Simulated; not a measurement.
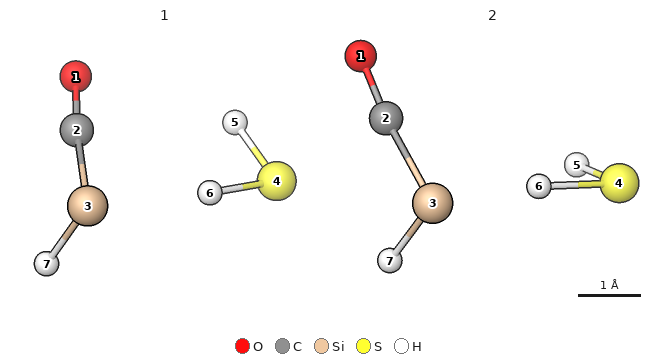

Two geometries of CH3OSSi (charge −1), drawn at one scale. One is the start of a relaxation, the other its converged end. The picture is a ball-and-stick view, seen at a tilt.

Level of theory: RKS PBE0-D4/def2-TZVPD. Set-up: force threshold 0.005 eV/Å; at most 200 steps.

Which of the two is the end point?

Structure 1 is the relaxed one. Over 18 accepted moves (20 points after the start) the energy falls by 2.26 kcal/mol. The largest force component goes from 1.7 to 0.0028 eV/Å. The line search rejected the trial steps at points 5, 13 of the run, counted from 0. The largest move after the best rigid fit is that of O1, 0.88 Å. By element the largest moves are O 0.88 Å, H 0.77 Å, Si 0.40 Å, C 0.38 Å, S 0.31 Å. Some distances before and after: Si3–H6 2.060 → 2.496 Å, S4–H6 1.534 → 1.410 Å, C2–Si3 1.796 → 1.772 Å, S4–H5 1.361 → 1.342 Å. Among the angles between lasting bonds that change: C2–Si3–H7 87.5° → 85.0°.

The PBE0-D4/def2-TZVPD run behind this (7 atoms in its input) needed 1.8 min (wall time) on 2 threads of Arm Neoverse V2. The command was `dft run in.yaml --threads 2 --pin off --events-out ev --progress --plain --max-ram 4352MiB`. The host was shared, so the time is rough. The program was a development build.
